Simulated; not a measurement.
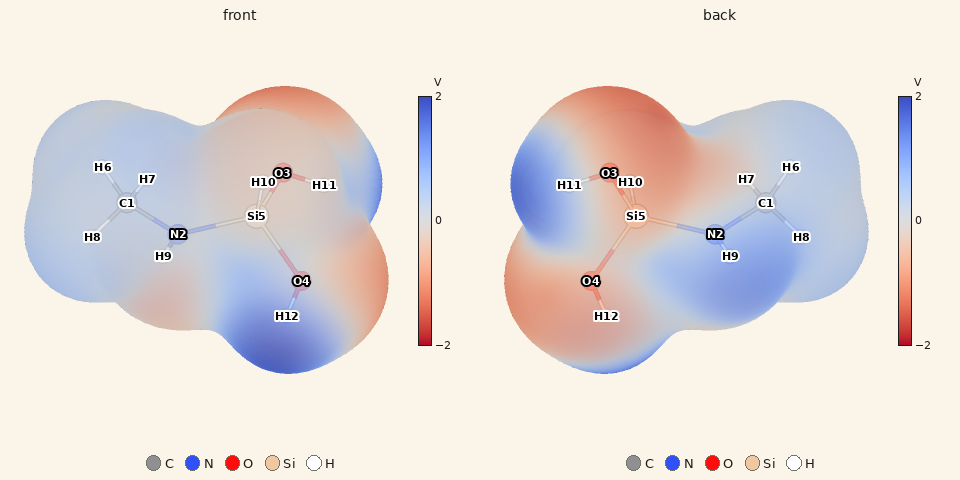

CH7NO2Si (SMILES CN[SiH](O)O). The molecular electrostatic potential painted on the density surface at 0.001 e/bohr³, seen from the front and from behind; the colour scale runs from red (negative) to blue (positive).

Geometry: B3LYP/6-31G*.

The calculation used an electronic-structure code, isolated molecule in a Gaussian basis; Kohn-Sham density functional theory, functional PBE0.

```xyz
12

C     1.3813    2.0820    0.7874
N     1.3801    0.8757   -0.0344
O    -0.6391   -1.0980    0.0008
O     0.3895   -0.4317   -2.3021
Si    0.0052    0.2010   -0.8082
H     1.3538    1.8662    1.8652
H     0.4981    2.6825    0.5480
H     2.2656    2.7012    0.5865
H     2.1629    0.2600    0.1601
H    -0.9705    1.3157   -0.8880
H    -0.8986   -1.8374   -0.5673
H     0.9595    0.1317   -2.8435
```

Question: Describe the electrostatic potential map.

Answer: The most negative region (about −1.3 V, or −30 kcal/mol for a unit charge) lies over O3, the most positive (about +1.8 V, or +42 kcal/mol for a unit charge) over H12. O3 is a likely acceptor of a hydrogen bond.

Timing: the run behind this (12 atoms in its input) took 10 s on 2 threads of Arm Neoverse V1. Launch command: `dft run input.yaml --threads 2 --pin off --max-ram 4350MiB --events-out events.jsonl --progress --plain --runs-dir runs`. The host was shared, so the time is rough. The program was a development build.
